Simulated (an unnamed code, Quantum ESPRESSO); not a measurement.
# Pt(100), 5 layers against a metal electrode: the electrode's level over the Fermi level at a withheld member of a series

How the rows were computed: Quantum ESPRESSO 7.5, PBE, GBRV ultrasoft. The slab is relaxed neutral, then held. ESM with bc3: vacuum below and a metal electrode about 6 Å above the top atoms. Cold smearing of 0.02 Ry. Charges are set per cell from the starting area. The slabs take the lattice constants of the bulk relaxed by the same program. The series steps the charge of the slab (positive: electrons removed).

```tsv
charge of the slab	electrode's level over the Fermi level (eV)
1 ×10¹³ e/cm²	6.500
2 ×10¹³ e/cm²	7.324
3 ×10¹³ e/cm²	8.152
4.5 ×10¹³ e/cm²	9.398
6 ×10¹³ e/cm²	10.655
7 ×10¹³ e/cm²	11.496
```

**Question.** What is the electrode's level over the Fermi level at 8 ×10¹³ e/cm²?

By hand: The rows at 6 ×10¹³ e/cm² and 7 ×10¹³ e/cm² give a slope of (11.496 − (10.655))/(7 − (6)) = 0.841, so a straight line gives 12.337 eV. A parabola through these and the row at 4.5 ×10¹³ e/cm² gives 12.339 eV.

What the calculation gave: 12.339 eV. The line misses by −0.002 and the parabola by 0.000 eV. Both misses are under 5 % of the step from the nearer row.

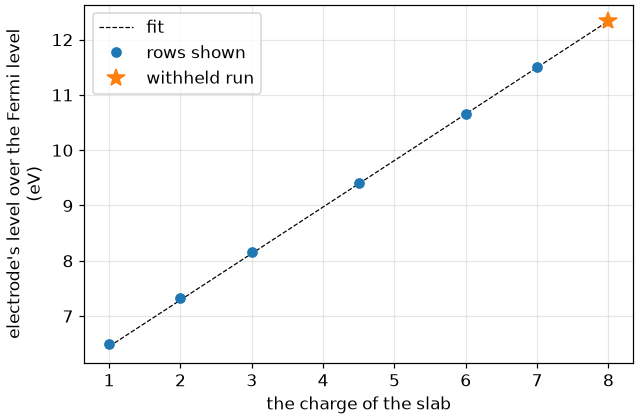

The rows shown, the fit and the withheld run.

**Limits.** Vacuum fills the gap; ions don't answer the charge; added electrons can spill towards the electrode at the most negative charges. Charges count on the starting cell, which the relaxation changed by some per cent. Members without a usable value, or on the other side of zero field or charge, are not listed.

Measured cost of this study's runs, whether or not they are used above (Quantum ESPRESSO's pw.x, SCF, PBE, Pt, 5 atoms, k-mesh 12×12×1, cutoff 40 Ry): 10 runs, 1.7 to 3.6 min each, on 4 MPI ranks of Arm Neoverse V1, shared host.

[Logs are printed without paths, hosts, clocks, repeated set-up lines and the standing remarks that a program may print on its own settings, such as how far it seeks lower states.]
